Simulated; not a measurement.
# ZrN/AlN/Zr: conductance against the thickness of the layer, part 6 of 7

How fast does the current through ZrN/AlN/Zr fall with each added layer? The lower electrode is ZrN rock salt(111), the upper one Zr hcp(0001); the barrier is AlN wurtzite(0001) (whole bilayers). In the first transport cell, after relaxation, the nearest pair of electrode and barrier is Zr–N at 2.17 Å, along the normal, at the lower face and Zr–N at 2.87 Å, along the normal, at the upper one. All share a net of side 3.253 Å, which strains the lower electrode by +0.0 %, the upper one by +0.7 % and the barrier by +3.9 %, against typed lattice constants near PBE's. The first steps treat the bulk electrodes alone.

PBE DFT, plane waves, PAW files (the session's first sound run).

So far, transmission at the Fermi level (a spin, zone mean): step 5 (transmission over a wide range of energy) 0.00126; step 6 (conductance, atomic planes in the barrier 4, gap between the electrodes 7.45 Å) 0.0390; step 7 (conductance on a fine mesh, 34 atoms) 0.00173. Also channels of the lower lead: step 5 1.38; step 7 1.35.

## 8. Conductance on a fine mesh, atomic planes in the barrier 12, gap between the electrodes 17.23 Å

Level of this step: PBE DFT, plane waves, PAW files; ballistic transmission by layer matching between semi-infinite leads.

System of this step: ZrN/AlN/Zr. The cell holds 38 atoms: 19 Zr, 13 N and 6 Al. Cell: a = 3.253 Å, b = 3.253 Å, c = 75.329 Å, α = 90.0°, β = 90.0°, γ = 120.0°. Regions: left electrode, 15 atoms (8 Zr and 7 N); barrier, 12 atoms (6 N and 6 Al); right electrode, 11 atoms (11 Zr). Vacuum lies along c.

Barrier layers are added or taken out in the middle, and the relaxed faces stay.

The input, input.yaml:

```yaml
crystal:
  lattice:
    - [3.253, 0.0, 0.0]
    - [-1.6265, 2.8171806385, 0.0]
    - [0.0, 0.0, 75.328710853]
  atoms:
    - { symbol: Zr, position: [0.33333333, 0.66666667, 0.092926056] }
    - { symbol: "N", position: [0.66666667, 0.33333333, 0.1105158171] }
    - { symbol: Zr, position: [0.0, 0.0, 0.1281055782] }
    - { symbol: "N", position: [0.33333333, 0.66666667, 0.1456953394] }
    - { symbol: Zr, position: [0.66666667, 0.33333333, 0.1632851005] }
    - { symbol: "N", position: [0.0, 0.0, 0.1808748616] }
    - { symbol: Zr, position: [0.33333333, 0.66666667, 0.1984646228] }
    - { symbol: "N", position: [0.66666667, 0.33333333, 0.2160543839] }
    - { symbol: Zr, position: [0.0, 0.0, 0.233644145] }
    - { symbol: "N", position: [0.33333333, 0.66666667, 0.2512339061] }
    - { symbol: Zr, position: [0.66666667, 0.33333333, 0.2688236673] }
    - { symbol: "N", position: [0.0, 0.0, 0.2864134284] }
    - { symbol: Zr, position: [0.33333333, 0.66666667, 0.3040031895] }
    - { symbol: "N", position: [0.66666667, 0.33333333, 0.3215929507] }
    - { symbol: Zr, position: [0.0, 0.0, 0.336601975] }
    - { symbol: "N", position: [0.0, 0.0, 0.3654383295] }
    - { symbol: Al, position: [0.33333333, 0.66666667, 0.3718062675] }
    - { symbol: "N", position: [0.33333333, 0.66666667, 0.397324692] }
    - { symbol: Al, position: [0.0, 0.0, 0.4042096927] }
    - { symbol: "N", position: [0.0, 0.0, 0.4297674841] }
    - { symbol: Al, position: [0.33333333, 0.66666667, 0.4367235818] }
    - { symbol: "N", position: [0.33333333, 0.66666667, 0.4622501273] }
    - { symbol: Al, position: [0.0, 0.0, 0.469135128] }
    - { symbol: "N", position: [0.0, 0.0, 0.4946929194] }
    - { symbol: Al, position: [0.33333333, 0.66666667, 0.5016490171] }
    - { symbol: "N", position: [0.33333333, 0.66666667, 0.5271755626] }
    - { symbol: Al, position: [0.0, 0.0, 0.5343739657] }
    - { symbol: Zr, position: [0.33333333, 0.66666667, 0.5653360803] }
    - { symbol: Zr, position: [0.0, 0.0, 0.5994556693] }
    - { symbol: Zr, position: [0.33333333, 0.66666667, 0.6336354776] }
    - { symbol: Zr, position: [0.0, 0.0, 0.6678152859] }
    - { symbol: Zr, position: [0.33333333, 0.66666667, 0.7019950942] }
    - { symbol: Zr, position: [0.0, 0.0, 0.7361749025] }
    - { symbol: Zr, position: [0.33333333, 0.66666667, 0.7703547108] }
    - { symbol: Zr, position: [0.0, 0.0, 0.8045345191] }
    - { symbol: Zr, position: [0.33333333, 0.66666667, 0.8387143274] }
    - { symbol: Zr, position: [0.0, 0.0, 0.8728941357] }
    - { symbol: Zr, position: [0.33333333, 0.66666667, 0.907073944] }
kpoints:
  mp_grid: { grid: [12, 12, 1] }
scf:
  occupations: { method: fermi_dirac, width: 0.1 }
  max_iter: 150
hamiltonian:
  xc: pbe
output:
  transmission:
    kmesh: [30, 30]
    e_range: [-0.26, 0.27]
    de: 0.0375
    leads: [[6, 8], [32, 34]]
```

Started as:

```
$ dft run input.yaml --threads 4 --pin off --max-ram 12288MiB --backend cpu --events-out ev --progress --plain --runs-dir out
```

Numbers of over 12 decimals in the logs are rounded to 6 here.

The program printed:

```text
[...]
Crystal: 38 atoms, lattice volume = 690.334 Å³
Basis set: ecut = 420 eV, 13763 PW (Γ)
Bands: 194, of which v1, the nominal top of the filled ones, is band 156 counted from 1 (155 counted from 0)
Symmetry: 6 space group operations
[...]
k-points: 19 of 144 (time reversal used)
[...]
channels       : 1.353333e0 a spin
[...]
slowest decay  : 0.0404 /Å at (0.3333, 0.3000)
[...]
filled         : 44.2 meV under the level at which it is neutral
    channels       : 6.577778e-1 a spin
[...]
slowest decay  : 0.0179 /Å at (0.2333, 0.2000)
  junction   : crystal 0 to crystal 1, 17.45 to 50.90 Å
    transmission   : 1.086393e-4 a spin
[...]
resistance     : 4.2534e0 Ω µm² beyond half of each lead's own
[key lines of the parts left out:]
SCF converged after 12 iterations
Free energy (F): -87747.554989 eV
Fermi energy:    11.042250 eV
```

Wall time 5.9 min (4 threads of Intel Xeon Platinum 8375C at 2.90GHz (Ice Lake), shared host); peak memory 3.7 GiB.

One spin. Transmission, zone mean against energy, zero at the Fermi level:

```
energy (eV)  transmission, zone mean
     -0.260                   2.8e-6
     -0.223                   7.6e-6
     -0.185                   1.6e-5
     -0.147                   2.6e-5
     -0.110                   4.1e-5
     -0.072                   8.3e-5
     -0.035                   1.1e-4
      0.003                   1.1e-4
      0.040                   3.9e-4
      0.077                   3.4e-4
      0.115                   2.9e-4
      0.152                   2.6e-4
      0.190                   2.3e-4
      0.228                   2.2e-4
      0.265                   2.1e-4
```

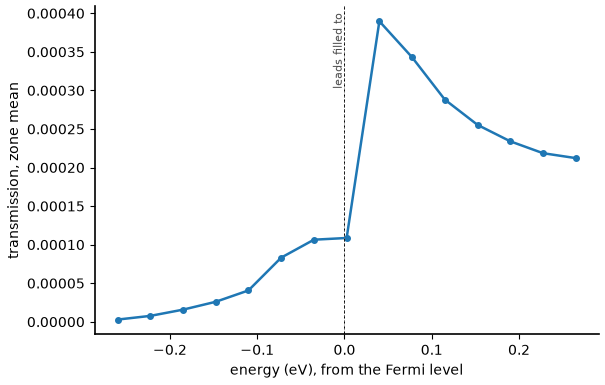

Transmission, zone mean against energy.

G = 2.4e11 S/m² (1/G = 4.25 Ω µm²), 0.093 times the step before of this kind. The largest error estimate is 104 %, from the mesh across the current. In the worse lead the potential repeats within 28 meV, which the program flags as too much for a lead, so G carries that doubt.

## 9. Conductance on a fine mesh, atomic planes in the barrier 16, gap between the electrodes 22.12 Å

System of this step: ZrN/AlN/Zr. The cell holds 42 atoms: 19 Zr, 15 N and 8 Al. Its edges and angles: a = 3.253 Å, b = 3.253 Å, c = 80.219 Å, α = 90.0°, β = 90.0°, γ = 120.0°. Regions: left electrode, 15 atoms (8 Zr and 7 N); barrier, 16 atoms (8 N and 8 Al); right electrode, 11 atoms (11 Zr). Vacuum lies along c.

Barrier layers are added or taken out in the middle, and the relaxed faces stay.

The input, input.yaml:

```yaml
crystal:
  lattice:
    - [3.253, 0.0, 0.0]
    - [-1.6265, 2.8171806385, 0.0]
    - [0.0, 0.0, 80.2194601956]
  atoms:
    - { symbol: Zr, position: [0.33333333, 0.66666667, 0.0872606221] }
    - { symbol: "N", position: [0.66666667, 0.33333333, 0.1037779862] }
    - { symbol: Zr, position: [0.0, 0.0, 0.1202953502] }
    - { symbol: "N", position: [0.33333333, 0.66666667, 0.1368127143] }
    - { symbol: Zr, position: [0.66666667, 0.33333333, 0.1533300784] }
    - { symbol: "N", position: [0.0, 0.0, 0.1698474425] }
    - { symbol: Zr, position: [0.33333333, 0.66666667, 0.1863648066] }
    - { symbol: "N", position: [0.66666667, 0.33333333, 0.2028821706] }
    - { symbol: Zr, position: [0.0, 0.0, 0.2193995347] }
    - { symbol: "N", position: [0.33333333, 0.66666667, 0.2359168988] }
    - { symbol: Zr, position: [0.66666667, 0.33333333, 0.2524342629] }
    - { symbol: "N", position: [0.0, 0.0, 0.268951627] }
    - { symbol: Zr, position: [0.33333333, 0.66666667, 0.285468991] }
    - { symbol: "N", position: [0.66666667, 0.33333333, 0.3019863551] }
    - { symbol: Zr, position: [0.0, 0.0, 0.3160803225] }
    - { symbol: "N", position: [0.0, 0.0, 0.3431586075] }
    - { symbol: Al, position: [0.33333333, 0.66666667, 0.3491383107] }
    - { symbol: "N", position: [0.33333333, 0.66666667, 0.3731009504] }
    - { symbol: Al, position: [0.0, 0.0, 0.3795661925] }
    - { symbol: "N", position: [0.0, 0.0, 0.403565799] }
    - { symbol: Al, position: [0.33333333, 0.66666667, 0.4100978034] }
    - { symbol: "N", position: [0.33333333, 0.66666667, 0.434068069] }
    - { symbol: Al, position: [0.0, 0.0, 0.440533311] }
    - { symbol: "N", position: [0.0, 0.0, 0.4645329176] }
    - { symbol: Al, position: [0.33333333, 0.66666667, 0.471064922] }
    - { symbol: "N", position: [0.33333333, 0.66666667, 0.4950351876] }
    - { symbol: Al, position: [0.0, 0.0, 0.5015004296] }
    - { symbol: "N", position: [0.0, 0.0, 0.5255000361] }
    - { symbol: Al, position: [0.33333333, 0.66666667, 0.5320320406] }
    - { symbol: "N", position: [0.33333333, 0.66666667, 0.5560023062] }
    - { symbol: Al, position: [0.0, 0.0, 0.5627618434] }
    - { symbol: Zr, position: [0.33333333, 0.66666667, 0.591836287] }
    - { symbol: Zr, position: [0.0, 0.0, 0.623875703] }
    - { symbol: Zr, position: [0.33333333, 0.66666667, 0.6559716668] }
    - { symbol: Zr, position: [0.0, 0.0, 0.6880676307] }
    - { symbol: Zr, position: [0.33333333, 0.66666667, 0.7201635946] }
    - { symbol: Zr, position: [0.0, 0.0, 0.7522595585] }
    - { symbol: Zr, position: [0.33333333, 0.66666667, 0.7843555224] }
    - { symbol: Zr, position: [0.0, 0.0, 0.8164514863] }
    - { symbol: Zr, position: [0.33333333, 0.66666667, 0.8485474501] }
    - { symbol: Zr, position: [0.0, 0.0, 0.880643414] }
    - { symbol: Zr, position: [0.33333333, 0.66666667, 0.9127393779] }
kpoints:
  mp_grid: { grid: [12, 12, 1] }
scf:
  occupations: { method: fermi_dirac, width: 0.1 }
  max_iter: 150
hamiltonian:
  xc: pbe
output:
  transmission:
    kmesh: [30, 30]
    e_range: [-0.26, 0.27]
    de: 0.0375
    leads: [[6, 8], [36, 38]]
```

The program printed:

```text
[...]
Crystal: 42 atoms, lattice volume = 735.154 Å³
Basis set: ecut = 420 eV, 14633 PW (Γ)
Bands: 206, of which v1, the nominal top of the filled ones, is band 164 counted from 1 (163 counted from 0)
Symmetry: 6 space group operations
[...]
k-points: 19 of 144 (time reversal used)
[...]
channels       : 1.353333e0 a spin
[...]
slowest decay  : 0.0404 /Å at (0.3333, 0.3000)
[...]
filled         : 44.2 meV under the level at which it is neutral
    channels       : 6.577778e-1 a spin
[...]
slowest decay  : 0.0179 /Å at (0.2333, 0.2000)
  junction   : crystal 0 to crystal 1, 17.45 to 55.79 Å
    transmission   : 7.684913e-6 a spin
[...]
resistance     : 4.7976e1 Ω µm² beyond half of each lead's own
[key lines of the parts left out:]
SCF converged after 13 iterations
Free energy (F): -89595.897986 eV
Fermi energy:    10.898267 eV
```

It took 6.4 min on 4 threads; peak memory 4.1 GiB; 19 min of CPU time.

One spin. Transmission, zone mean against energy, zero at the Fermi level:

```
energy (eV)  transmission, zone mean
     -0.260                   9.0e-8
     -0.223                   3.5e-7
     -0.185                   7.7e-7
     -0.147                   1.2e-6
     -0.110                   2.2e-6
     -0.072                   5.5e-6
     -0.035                   7.6e-6
      0.003                   7.7e-6
      0.040                   3.5e-5
      0.077                   3.1e-5
      0.115                   2.6e-5
      0.152                   2.2e-5
      0.190                   2.1e-5
      0.228                   1.9e-5
      0.265                   1.8e-5
```

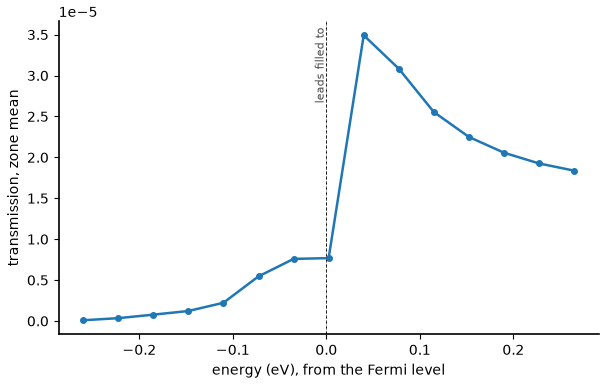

Transmission, zone mean, plotted against energy.

G = 2.1e10 S/m² (1/G = 48.0 Ω µm²), 0.089 times the step before of this kind. The largest error estimate is 119 %, from the mesh across the current. In the worse lead the potential repeats within 28 meV, which the program flags as too much for a lead, so G carries that doubt.

## 10. The series together

Times are for 4 threads of Intel Xeon Platinum 8375C at 2.90GHz (Ice Lake), shared host. The series side by side:

```
no.  gap between the electrodes (Å)  junction conductance (S/m²)  resistance-area product beyond the leads (Ω um²)     time  memory (GiB)
  1                            7.45                      3.59e13                                           0.02654  4.5 min           3.0
  2                           12.34                      2.52e12                                            0.3957  5.2 min           3.3
  3                           17.23                      2.35e11                                             4.253  5.9 min           3.7
  4                           22.12                      2.08e10                                             47.98  6.4 min           4.1
```

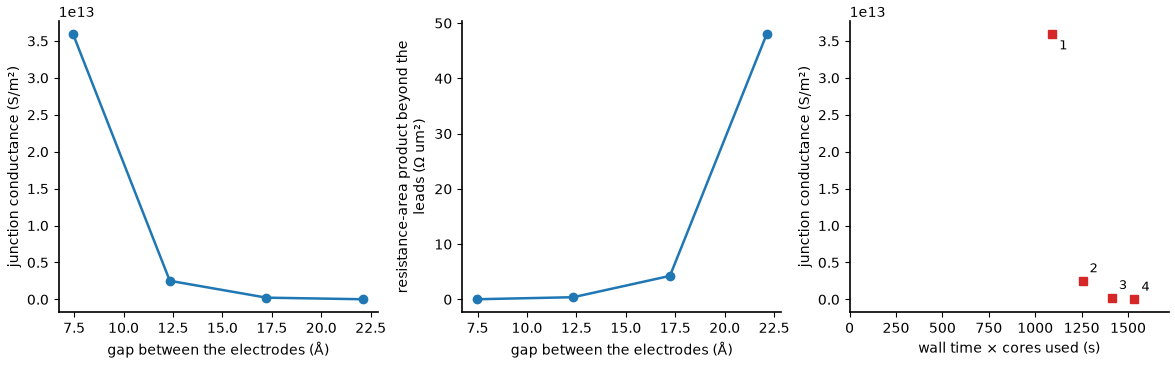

The series as plots; the last panel sets the first result against cost, with the runs numbered as in the table.

The runs together. The transmission, zone mean by energy, zero at the Fermi level:

```
energy (eV)    7.45    12.34   17.23   22.12
     -0.260  0.0175   2.0e-4  2.8e-6  9.0e-8
     -0.223  0.0153   2.7e-4  7.6e-6  3.5e-7
     -0.185  0.0170   4.1e-4  1.6e-5  7.7e-7
     -0.147  0.0231   6.7e-4  2.6e-5  1.2e-6
     -0.110  0.0275   8.8e-4  4.1e-5  2.2e-6
     -0.072  0.0345  0.00144  8.3e-5  5.5e-6
     -0.035  0.0357  0.00165  1.1e-4  7.6e-6
      0.003  0.0390  0.00173  1.1e-4  7.7e-6
      0.040  0.0511  0.00427  3.9e-4  3.5e-5
      0.077  0.0579  0.00407  3.4e-4  3.1e-5
      0.115  0.0649  0.00370  2.9e-4  2.6e-5
      0.152  0.0719  0.00347  2.6e-4  2.2e-5
      0.190  0.0809  0.00335  2.3e-4  2.1e-5
      0.228  0.0805  0.00337  2.2e-4  1.9e-5
      0.265   0.100  0.00369  2.1e-4  1.8e-5
```

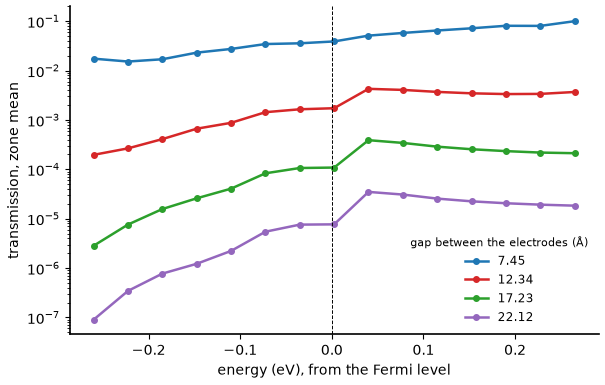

Transmission, zone mean against energy.

## 11. Decay with thickness

This step: Fit of the logarithm of the conductance against the barrier's thickness, from PBE DFT, plane waves, PAW files.

No new run: the logarithm is fitted against the thickness.

Numbers from this step:

* decay constant of the conductance: 0.51 Å⁻¹
* r.m.s. misfit of ln G: 0.07

From the end points alone, β = ln(3.59e+13 / 2.08e+10) / 14.67 Å = 7.45 / 14.67 Å = 0.51 Å⁻¹. One end point carries an error estimate of 119 %; a factor of 2.2 on it would move β by 0.05 Å⁻¹.

(Continued in part 7 of 7.)

[Logs are printed without paths, hosts, clocks, repeated set-up lines and the standing remarks that a program may print on its own settings, such as how far it seeks lower states.]

[Hosts, paths, dates, database ids (printed as entryN), source tags and the programs' standing remarks are cut or masked in the printed files.]
